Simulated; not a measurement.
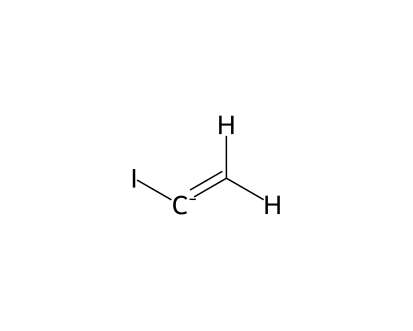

The picture comes from a calculation with the program.

2D structure. Charge −1, singlet.

### Write the SMILES.

C=[C-]I

### Give the formula, hydrogens included.

C2H2I, charge -1.

### An optimisation with PBE0-D4/def2-TZVPD gave a structure of which point group?

Cs.

The PBE0-D4/def2-TZVPD relaxation behind this (5 atoms in its input) needed 9.5 s of wall time on 2 threads of AMD EPYC 9R45. The host was shared with other jobs. The program was a development build.
